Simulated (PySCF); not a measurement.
**NMR shielding calculation of CH5Ga**

CH5Ga, computed with GIAO PBE0/pcSseg-1 NMR shielding, non-relativistic, gas phase (PySCF 2.14.0).

The geometry comes from this level: GFN2-xTB. Figures and captions count atoms from 1; the log counts them from 0 in places.

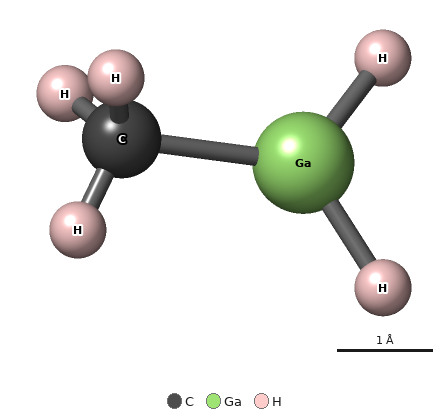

*The structure as given in the input (ball-and-stick view, seen at a tilt). Sticks mark near contacts.*

Bond lengths as drawn: C–Ga 2.02 Å, C–H 1.09 Å and Ga–H 1.58 Å.

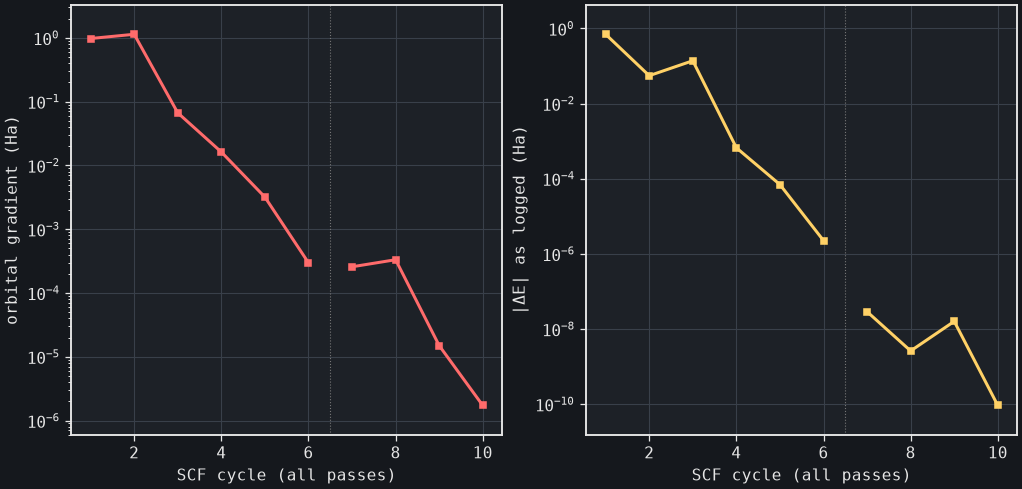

*Convergence of the self-consistent field: orbital gradient and size of the energy change against the SCF cycle. The dotted line marks the change from a coarse to the final integration grid.*

The first 6 cycles use a coarse grid, the final grid takes over at cycle 7, and the field converges after 10 cycles in all.

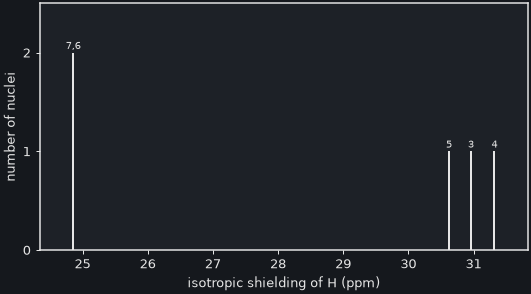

*Isotropic shieldings of the hydrogen nuclei in this fixed geometry, labelled by atom number; shielding grows to the right, so chemical shift grows to the left.*

The least shielded is H7 (24.8 ppm), the most shielded H4 (31.3 ppm).

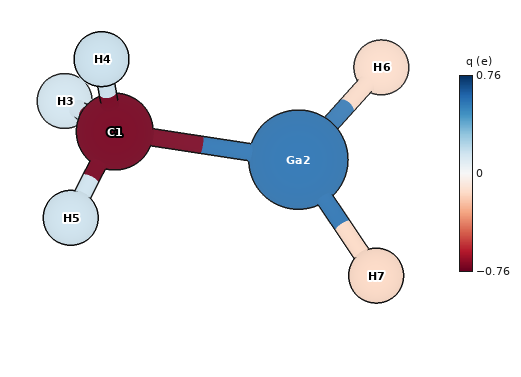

*IAO charges, as the colour of each atom (ball-and-stick view, seen at a tilt; atoms are numbered from 1 in the order of the input).*

By element: C −0.72, Ga +0.56 and H −0.15 to +0.16 e.

These pictures come from the run below.

The input:
```
{"job": {"kind": "nmr", "xc": "PBE0", "basis": "pcSseg-1"}, "charge": 0, "multiplicity": 1}
C     -0.946326    -0.048319     0.028753
Ga     1.068422     0.052965    -0.043568
H     -1.400276     0.579641    -0.744152
H     -1.327365     0.296683     0.994576
H     -1.289728    -1.077222    -0.118423
H      1.874203     1.398854    -0.229586
H      2.024404    -1.197698     0.085324
```

The first line tells a small driver script what to run in PySCF; the rest is the geometry in Å.

Launched with:
```bash
OMP_NUM_THREADS=1 python <driver script> task.json out
```

Log:
```
coarse grid: 24960 points
cycle   1  E = -1965.3432976998  dE = -6.974e-01  |g| = 9.742e-01  |ddm| = 2.279e+00
cycle   2  E = -1965.2881363677  dE =  5.516e-02  |g| = 1.135e+00  |ddm| = 9.840e-01
cycle   3  E = -1965.4259419090  dE = -1.378e-01  |g| = 6.664e-02  |ddm| = 6.235e-01
cycle   4  E = -1965.4266070098  dE = -6.651e-04  |g| = 1.620e-02  |ddm| = 5.679e-02
cycle   5  E = -1965.4266766427  dE = -6.963e-05  |g| = 3.184e-03  |ddm| = 1.530e-02
cycle   6  E = -1965.4266788963  dE = -2.254e-06  |g| = 2.973e-04  |ddm| = 2.565e-03
final grid: 51360 points
cycle   7  E = -1965.4266624763  dE = -2.882e-08  |g| = 2.574e-04  |ddm| = 9.649e-04
cycle   8  E = -1965.4266624737  dE =  2.603e-09  |g| = 3.321e-04  |ddm| = 4.132e-04
cycle   9  E = -1965.4266624896  dE = -1.593e-08  |g| = 1.496e-05  |ddm| = 1.964e-04
cycle  10  E = -1965.4266624897  dE = -9.186e-11  |g| = 1.724e-06  |ddm| = 2.217e-05
converged SCF energy = -1965.4266624897

GIAO shielding tensors (ppm)
atom      isotropic    diamagn.    paramagn.     s11        s22        s33       span
  0 C      184.556     252.946     -68.390    161.039    191.035    201.593     40.553
  1 Ga    1084.263    2636.783   -1552.519    831.458   1007.615   1413.717    582.259
  2 H       30.960      30.079       0.880     26.746     28.038     38.095     11.348
  3 H       31.321      29.928       1.393     27.363     27.787     38.811     11.447
  4 H       30.624      30.202       0.421     26.231     28.142     37.497     11.266
  5 H       24.881      27.499      -2.618     19.769     21.489     33.385     13.616
  6 H       24.832      27.476      -2.644     19.801     21.342     33.352     13.552
```

Summary:

| quantity | value |
| --- | --- |
| outcome | converged |
| total energy | −1965.426662 hartree |
| HOMO | −8.15 eV |
| LUMO | −1.47 eV |
| dipole moment | 0.87 D |
| isotropic shielding, C | 184.6 ppm |
| isotropic shielding, Ga | 1084.3 ppm |
| isotropic shielding, H | 24.8 to 31.3 ppm |
| hardware | 1 CPU thread, shared host |
| wall time | 4.5 s |
| peak memory | 0.36 GiB |

Notes:

Spin–orbit coupling is left out, which matters for the heavy atoms.

Hardware used: one thread of Arm Neoverse V1. The machine was shared with other jobs.
